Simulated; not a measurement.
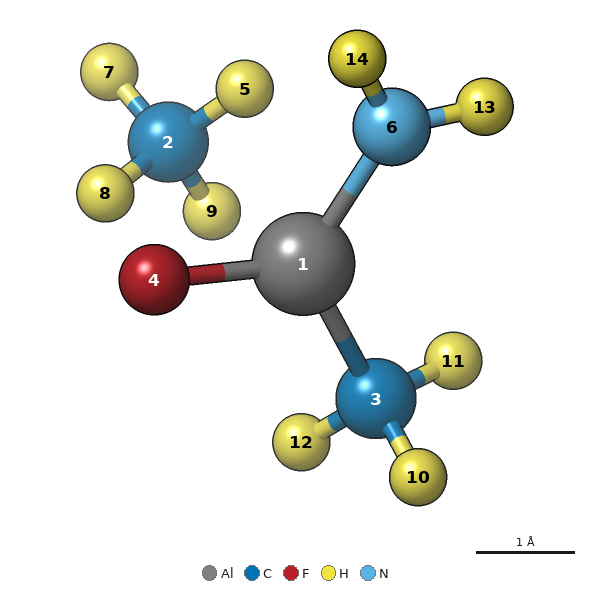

Orthographic view. Depth is shown by fading: the farther an atom, the more it takes the colour of the background. The geometry was computed by an optimisation with PBE0-D4/def2-TZVP.

List the bonded neighbours of every atom.

Al1: C3, F4, N6
C2: H5, H7, H8, H9
C3: Al1, H10, H11, H12
F4: Al1
N6: Al1, H13, H14
(terminal hydrogens appear only as neighbours)

Run time: the PBE0-D4/def2-TZVP run behind this (14 atoms in its input) took 38 s on 8 threads of Arm Neoverse V1. The host was shared, so the time is rough. The program was a development build.
